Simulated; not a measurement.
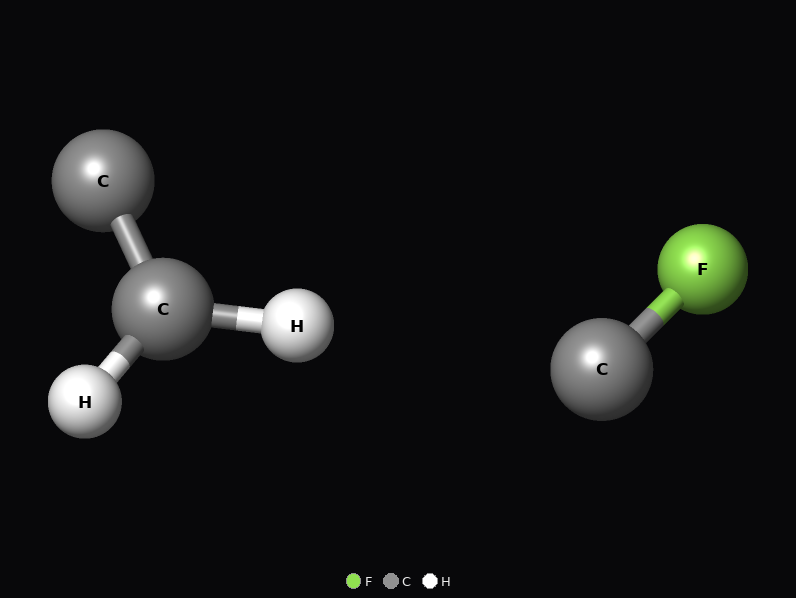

State: neutral, doublet. Computed geometry: PBE0-D4/def2-TZVP optimisation. No frequency run is at hand to confirm it as a minimum. Method: UKS PBE0-D4/def2-TZVPP.

Q: What is the HOMO energy (Kohn–Sham orbital)?

A: −6.70 eV.

Q: Give the ⟨S²⟩ of the determinant at this level.

A: 0.755.

Timing: the PBE0-D4/def2-TZVPP run behind this (6 atoms in its input) needed 9 s (wall time) on 2 threads of Arm Neoverse V2. The host was shared, and the program was a development build.
